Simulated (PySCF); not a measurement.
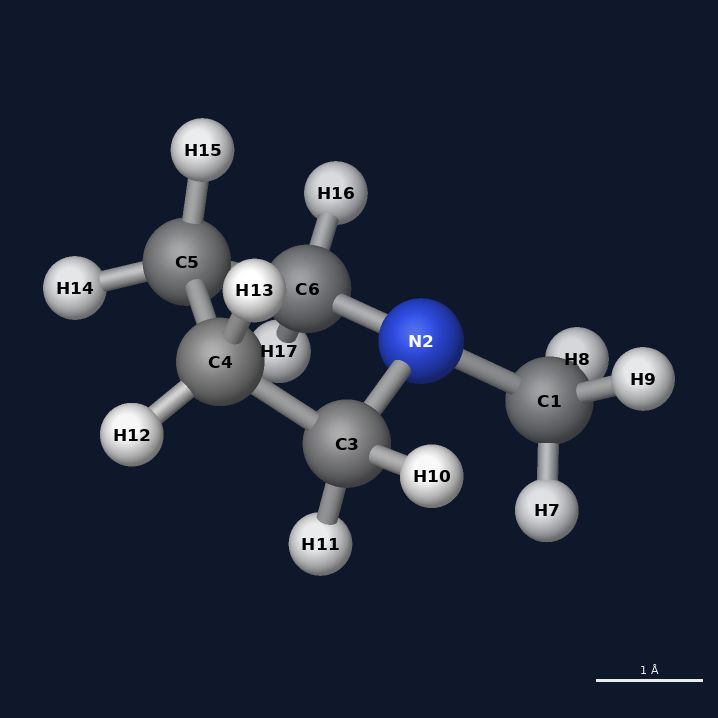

The atoms are numbered. Geometry: a frame of a GFN2-xTB molecular-dynamics simulation, not a minimum.

Estimate the angles N2–C1–H8, N2–C1–H9, N2–C3–H11, N2–C6–H16, C3–C4–C5, C3–C4–H13, C4–C5–H14, C5–C4–H12, C5–C4–H13, C5–C6–H17, C6–C5–H14, C6–C5–H15.

| angle | degrees |
| --- | --- |
| N2–C1–H8 | 117.3 |
| N2–C1–H9 | 107.0 |
| N2–C3–H11 | 109.2 |
| N2–C6–H16 | 111.2 |
| C3–C4–C5 | 103.5 |
| C3–C4–H13 | 108.1 |
| C4–C5–H14 | 105.3 |
| C5–C4–H12 | 109.0 |
| C5–C4–H13 | 105.4 |
| C5–C6–H17 | 114.4 |
| C6–C5–H14 | 119.1 |
| C6–C5–H15 | 103.9 |

The PBE0/pcSseg-1 NMR shielding run behind this (17 atoms in its input) took 50 s (wall time) on one thread (processor not recorded).
